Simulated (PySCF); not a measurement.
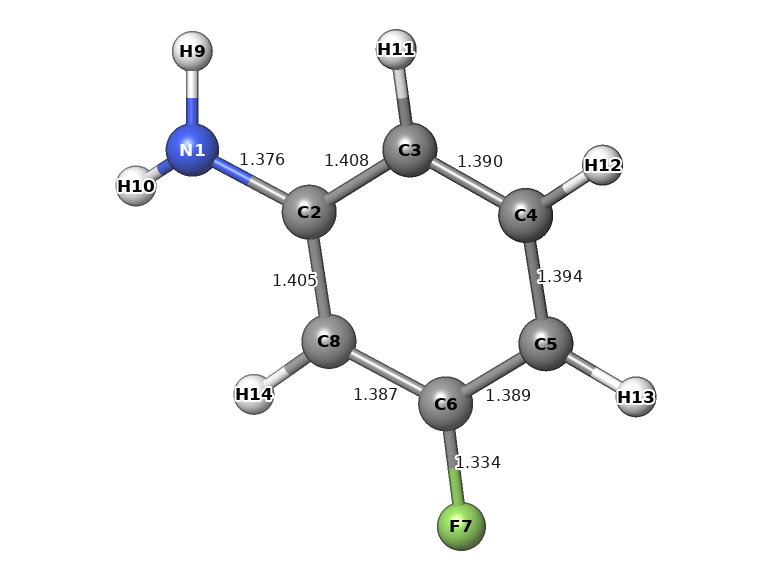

The numbers beside the sticks are distances in Å. Sticks don't show bond order. The computed structure is the end point of a PBE0-D3(BJ)/def2-SVP optimisation. No frequency run is at hand to confirm it as a minimum.

Q: Assign a bond order to each marked bond.

A: N1–C2 single; C2–C3 aromatic; C2–C8 aromatic; C3–C4 aromatic; C4–C5 aromatic; C5–C6 aromatic; C6–F7 single; C6–C8 aromatic.

Q: Give the structure as SMILES.

A: Nc1cccc(F)c1

Run time: the PBE0-D3(BJ)/def2-SVP geometry optimisation behind this (14 atoms in its input) took 34 s (wall time) on one thread (processor not recorded).
